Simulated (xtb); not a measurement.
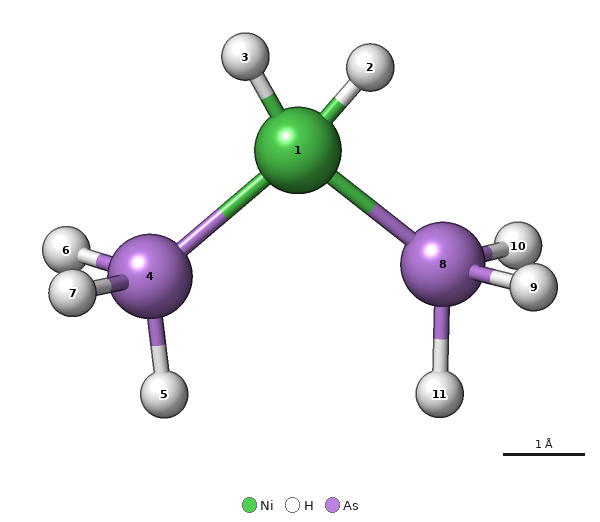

**Figure 1.** The starting structure (ball-and-stick view, seen at a tilt; atoms are numbered from 1 in the order of the input). Sticks mark near contacts. Bond lengths as drawn: As–H 1.42 to 1.61 Å, As–Ni 2.36 to 2.41 Å and H–Ni 1.37 Å.

## Geometry relaxation of NiAs2H8 (part 1 of 5)

NiAs2H8 (cis-NiH2(AsH3)2), SMILES [H][Ni]([H])(<-[AsH3])<-[AsH3], computed with GFN1-xTB (xtb 6.7.1).

Input (start.xyz)
```
11

Ni     0.77635     0.87541    -0.03107
H      2.13974     0.99625    -0.01188
H      1.14109     2.19311    -0.08680
As    -1.63180     1.01789    -0.10909
H     -2.53874    -0.16270     0.00438
H     -2.20953     1.70762    -1.20787
H     -2.38156     1.83364     0.89155
As     1.03790    -1.46545    -0.01333
H      1.71108    -2.17476     1.12489
H      1.79156    -2.22121    -0.95409
H     -0.11882    -2.57802     0.16431
```

Run as:
```bash
xtb start.xyz -o sloppy --gfn1 > out.txt 2> xtb.err
```

What the program printed
```
* xtb version 6.7.1
   ID    Z sym.   atoms
    1   28 Ni     1
    2    1 H      2, 3, 5-7, 9-11
    3   33 As     4, 8

           -------------------------------------------------
          |                Calculation Setup                |
           -------------------------------------------------

          program call               : xtb start.xyz -o sloppy --gfn1
          coordinate file            : start.xyz
          omp threads                :                     1

########################################################################
[WARNING] Please study the warnings concerning your input carefully
-1- prog_main_parseArguments: The use of '--gfn1' is discouraged, please use '--gfn 1' next time
########################################################################

           -------------------------------------------------
          |                 G F N 1 - x T B                 |
           -------------------------------------------------

      * Hamiltonian:
        H0-scaling (s, p, d)           1.850000    2.250000    2.000000
        zeta-weighting                 0.000000
      * Dispersion:
        s8                             2.400000
        a1                             0.630000
        a2                             5.000000
        s9                             0.000000
      * Repulsion:
        kExp                           1.500000
        rExp                           1.000000
      * Coulomb:
        alpha                          2.000000
        third order                    atomic
        anisotropic                    false
      * Halogen bond correction:
        rad-scale                      1.300000
        damping                        0.440000

          ...................................................
          :                      SETUP                      :
          :.................................................:
          :  # basis functions                  46          :
          :  # atomic orbitals                  43          :
          :  # shells                           25          :
          :  # electrons                        28          :
          :  # halogen bonds                     0          :
          :  max. iterations                   250          :
          :  Hamiltonian                  GFN1-xTB          :
          :  restarted?                      false          :
          :  GBSA solvation                  false          :
          :  PC potential                    false          :
          :  electronic temp.          300.0000000     K    :
          :  accuracy                    1.0000000          :
          :  -> integral cutoff          0.2500000E+02      :
          :  -> integral neglect         0.1000000E-07      :
          :  -> SCF convergence          0.1000000E-05 Eh   :
          :  -> wf. convergence          0.2000000E-04 e    :
          :  Broyden damping             0.4000000          :
          :  net charge                          0          :
          :  unpaired electrons                  0          :
          ...................................................

 iter      E             dE          RMSdq      gap      omega  full diag
   1    -12.4381357 -0.124381E+02  0.815E+00    4.11       0.0  T
   2    -10.7673966  0.167074E+01  0.949E+00    0.42       1.0  T
   3    -12.7867645 -0.201937E+01  0.511E+00    4.02       1.0  T
   4    -13.0210167 -0.234252E+00  0.249E+00    3.26       1.0  T
   5    -13.0843013 -0.632845E-01  0.174E+00    3.16       1.0  T
   6    -13.1275678 -0.432665E-01  0.442E-01    2.59       1.0  T
   7    -13.1282851 -0.717340E-03  0.236E-01    2.35       1.0  T
   8    -13.1287420 -0.456895E-03  0.142E-01    2.53       1.0  T
   9    -13.1289197 -0.177669E-03  0.262E-02    2.46       1.1  T
  10    -13.1289256 -0.585787E-05  0.978E-03    2.47       3.1  T
  11    -13.1289267 -0.109415E-05  0.308E-03    2.47       9.8  T
  12    -13.1289268 -0.112186E-06  0.100E-03    2.47      30.1  T
  13    -13.1289268 -0.102231E-07  0.226E-04    2.47     133.4  T
  14    -13.1289268 -0.693651E-09  0.353E-05    2.47     853.3  T
  15    -13.1289268 -0.139018E-10  0.292E-06    2.47   10311.5  T

   *** convergence criteria satisfied after 15 iterations ***

         #    Occupation            Energy/Eh            Energy/eV
      -------------------------------------------------------------
         1        2.0000           -0.7547392             -20.5375
       ...           ...                  ...                  ...
         8        2.0000           -0.4557894             -12.4027
         9        2.0000           -0.4348971             -11.8342
        10        2.0000           -0.3568407              -9.7101
        11        2.0000           -0.3394603              -9.2372
        12        2.0000           -0.3392202              -9.2307
        13        2.0000           -0.3389509              -9.2233
        14        2.0000           -0.3381518              -9.2016 (HOMO)
        15                         -0.2474837              -6.7344 (LUMO)
        16                         -0.2357607              -6.4154
        17                         -0.2002705              -5.4496
        18                         -0.1806115              -4.9147
        19                         -0.1546065              -4.2071
       ...                                ...                  ...
        43                          2.0948361              57.0034
      -------------------------------------------------------------
                  HL-Gap            0.0906681 Eh            2.4672 eV
             Fermi-level           -0.2928177 Eh           -7.9680 eV

 SCC (total)                   0 d,  0 h,  0 min,  0.039 sec
 SCC setup                      ...        0 min,  0.000 sec (  0.689%)
 Dispersion                     ...        0 min,  0.000 sec (  0.219%)
 classical contributions        ...        0 min,  0.000 sec (  0.102%)
 integral evaluation            ...        0 min,  0.009 sec ( 22.252%)
 iterations                     ...        0 min,  0.014 sec ( 36.885%)
 molecular gradient             ...        0 min,  0.015 sec ( 38.831%)
 printout                       ...        0 min,  0.000 sec (  0.923%)

         :::::::::::::::::::::::::::::::::::::::::::::::::::::
         ::                     SUMMARY                     ::
         :::::::::::::::::::::::::::::::::::::::::::::::::::::
         :: total energy             -13.078650765543 Eh    ::
         :: gradient norm              0.082846021770 Eh/a0 ::
         :: HOMO-LUMO gap              2.467203318996 eV    ::
         ::.................................................::
         :: SCC energy               -13.128926787694 Eh    ::
         :: -> electrostatic           0.021806818914 Eh    ::
         :: repulsion energy           0.054516137504 Eh    ::
         :: dispersion energy         -0.004240115353 Eh    ::
         :: halogen bond corr.         0.000000000000 Eh    ::
         :: add. restraining           0.000000000000 Eh    ::
         :: total charge              -0.000000000000 e     ::
         :::::::::::::::::::::::::::::::::::::::::::::::::::::

      -----------------------------------------------------------
     |                   =====================                   |
     |                        A N C O P T                        |
     |                   =====================                   |
     |               Approximate Normal Coordinate               |
     |                Rational Function Optimizer                |
      -----------------------------------------------------------
      -----------------------------------------------------------
     |                   =====================                   |
     |                        A N C O P T                        |
     |                   =====================                   |
     |               Approximate Normal Coordinate               |
     |                Rational Function Optimizer                |
      -----------------------------------------------------------

          ...................................................
          :                      SETUP                      :
          :.................................................:
          :   optimization level            sloppy          :
          :   max. optcycles                   200          :
          :   ANC micro-cycles                  20          :
          :   degrees of freedom                27          :
          :.................................................:
          :   RF solver                   davidson          :
          :   write xtbopt.log                true          :
          :   linear?                        false          :
          :   energy convergence         0.1000000E-03 Eh   :
          :   grad. convergence          0.6000000E-02 Eh/α :
          :   maxmium RF displ.          1.0000000          :
          :   Hlow (freq-cutoff)         0.1000000E-01      :
          :   Hmax (freq-cutoff)         5.0000000          :
          :   S6 in model hess.         20.0000000          :
          ...................................................

generating ANC from exact Hessian ...
Using Lindh-Hessian (1995)
 Shifting diagonal of input Hessian by    1.0581428902785612E-002
 Lowest  eigenvalues of input Hessian
    0.010000    0.010035    0.010349    0.000000    0.000000    0.000000
    0.000000    0.000000    0.000000    0.010791    0.011138    0.011681
    0.012065    0.012178    0.013553    0.014317    0.017630    0.020694
 Highest eigenvalues
    0.443727    0.462357    0.597803    0.615908    0.629919    0.884347

........................................................................
.............................. CYCLE    1 ..............................
........................................................................

 iter      E             dE          RMSdq      gap      omega  full diag
   1    -13.1289268 -0.131289E+02  0.684E-07    2.47       0.0  T
   2    -13.1289268  0.177636E-14  0.758E-07    2.47   39783.1  T
   3    -13.1289268 -0.301981E-13  0.172E-07    2.47  100000.0  T
     SCC iter.                  ...        0 min,  0.003 sec
     gradient                   ...        0 min,  0.017 sec
 * total energy  :   -13.0786508 Eh     change       -0.1296740E-12 Eh
   gradient norm :     0.0828396 Eh/α   predicted     0.0000000E+00 (-100.00%)
   displ. norm   :     0.5203212 α      lambda       -0.2589107E-01
   maximum displ.:     0.2953455 α      in ANC's #11, #16, #17, ...

........................................................................
.............................. CYCLE    2 ..............................
........................................................................

 iter      E             dE          RMSdq      gap      omega  full diag
   1    -13.1419797 -0.131420E+02  0.320E-01    2.75       0.0  T
   2    -13.1419923 -0.126237E-04  0.173E-01    2.67       1.0  T
   3    -13.1418747  0.117593E-03  0.164E-01    2.78       1.0  T
   4    -13.1424189 -0.544164E-03  0.196E-02    2.73       1.5  T
   5    -13.1424194 -0.517735E-06  0.280E-03    2.73      10.8  T
   6    -13.1424194  0.221516E-07  0.244E-03    2.73      12.3  T
   7    -13.1424196 -0.186740E-06  0.192E-04    2.73     156.8  T
   8    -13.1424196 -0.170610E-09  0.702E-05    2.73     429.5  T
     SCC iter.                  ...        0 min,  0.007 sec
     gradient                   ...        0 min,  0.016 sec
 * total energy  :   -13.0947440 Eh     change       -0.1609323E-01 Eh
   gradient norm :     0.0326837 Eh/α   predicted    -0.1645033E-01 (   2.22%)
   displ. norm   :     0.5390163 α      lambda       -0.1114182E-01
   maximum displ.:     0.2854214 α      in ANC's #12, #19, #13, ...

........................................................................
.............................. CYCLE    3 ..............................
........................................................................

 iter      E             dE          RMSdq      gap      omega  full diag
   1    -13.1544707 -0.131545E+02  0.213E-01    2.82       0.0  T
   2    -13.1544723 -0.166145E-05  0.115E-01    2.77       1.0  T
   3    -13.1544179  0.544046E-04  0.102E-01    2.83       1.0  T
   4    -13.1546105 -0.192545E-03  0.305E-02    2.79       1.0  T
   5    -13.1546099  0.616159E-06  0.232E-02    2.79       1.3  T
   6    -13.1546265 -0.166422E-04  0.211E-03    2.80      14.3  T
   7    -13.1546266 -0.995426E-07  0.208E-04    2.80     145.3  T
   8    -13.1546266 -0.944400E-10  0.833E-05    2.80     361.8  T
   9    -13.1546266 -0.744738E-10  0.312E-05    2.80     965.5  T
     SCC iter.                  ...        0 min,  0.007 sec
     gradient                   ...        0 min,  0.016 sec
 * total energy  :   -13.0981528 Eh     change       -0.3408839E-02 Eh
   gradient norm :     0.0326096 Eh/α   predicted    -0.7189476E-02 ( 110.91%)
   displ. norm   :     0.3142398 α      lambda       -0.5633983E-02
   maximum displ.:     0.1639316 α      in ANC's #11, #10, #17, ...

........................................................................
.............................. CYCLE    4 ..............................
........................................................................
```

Cost: the xtb run behind this (11 atoms in its input) took 0.8 s of wall time on one thread of Intel Xeon at 2.5 GHz (Skylake/Cascade Lake). The host was shared, so the time is rough.
